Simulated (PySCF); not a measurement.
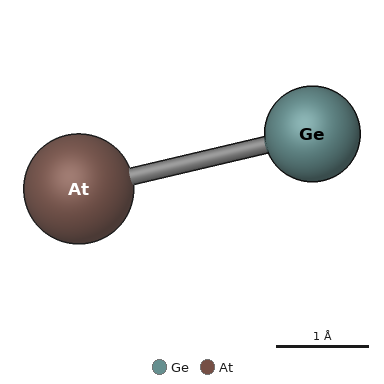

A diatomic species, drawn at its HF/def2-SVP (UHF) bond length. Charge 0, doublet. Singly occupied orbitals: π↑. Program: PySCF 2.14.0; Ge def2-SVP, At def2-SVP with ECP60; scalar-relativistic core potentials.

Give the equilibrium distance, the harmonic wavenumber and the dissociation energy to ground-configuration atoms with HF/def2-SVP (UHF); LDA/def2-SVP (UKS); r2SCAN/def2-SVP (UKS).

The species is GeAt.

| level | r_e (Å) | ω_e (cm⁻¹) | D_e (eV) |
| --- | --- | --- | --- |
| HF/def2-SVP (UHF) | 2.666 | 207 | 1.55 |
| LDA/def2-SVP (UKS) | 2.601 | 222 | 3.69 |
| r2SCAN/def2-SVP (UKS) | 2.628 | 216 | 2.96 |
